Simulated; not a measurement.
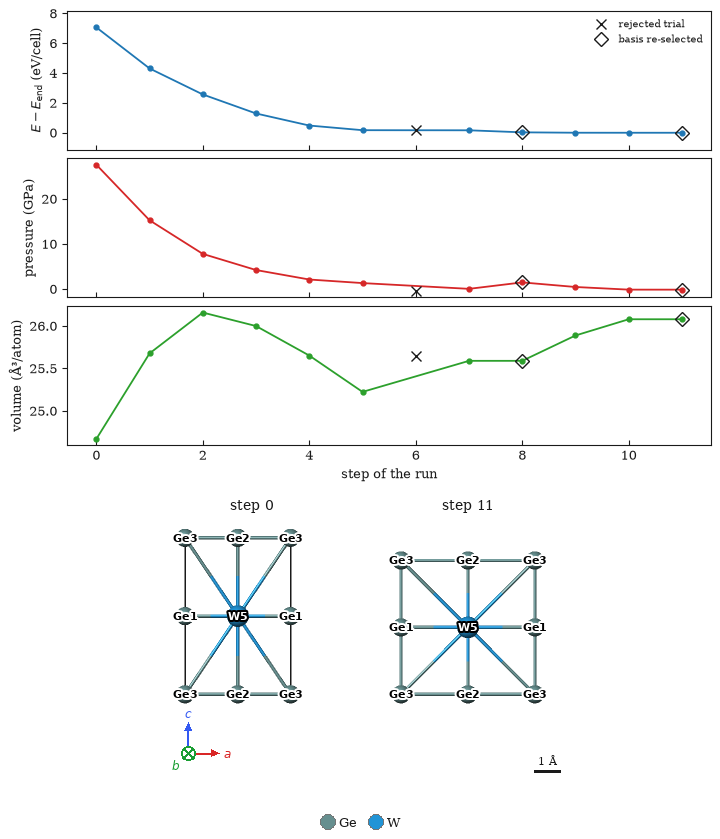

First and last geometry of a relaxation of crystalline Ge3W2 (a generated structure, set up in Pmmm) (coarse preliminary run), with the history of the run. A ball-and-stick model of the cell of the calculation, seen along the b axis.

The calculation used an electronic-structure code, DFT PBE, scalar-relativistic, plane waves, PAW. Settings: plane-wave cutoff 420 eV; k-point mesh 4 × 4 × 4; occupations gaussian; smearing width 0.1 eV; no spin polarisation; cell and atoms relaxed; force threshold 0.04 eV/Å; at most 70 steps.

Question: Did the run converge, and what did it change?

Answer: It converged. No atom moves by more than 0.005 Å relative to the cell. The drawn cell changes as follows: a 4.074 → 5.170 Å (+26.9 %), b 5.012 → 4.879 Å (−2.7 %), c 6.042 → 5.170 Å (−14.4 %); the volume changes by +5.7 %. Near-neighbour distances that change, for instance: Ge–Ge 2.037 → 2.585 Å, Ge–W 2.037 → 2.585 Å, Ge–Ge 3.021 → 2.585 Å, Ge–W 3.021 → 2.585 Å. The space group (tolerance 0.01 Å) goes from Pmmm (No. 47) to P4/mmm (No. 123). The energy falls by 7.067 eV per cell of the calculation in 8 accepted moves (11 points after the start). All forces vanish by symmetry, so only the cell relaxes. Pressure: 27.60 GPa at the start and −0.14 GPa at the end. The line search rejected the trial step at point 6 of the run, counted from 0. The SCF was repeated twice at an unchanged geometry on a basis and grid sized afresh for the cell, which shifted the energy by 0.136 eV per cell of the calculation at most. Cost: 89 s on 1 thread of Intel(R) Xeon(R) Platinum 8488C (Sapphire Rapids) (shared host), peak memory 0.52 GiB.

Limits of the set-up: the k-point mesh may be coarse for a cell with partly filled bands.
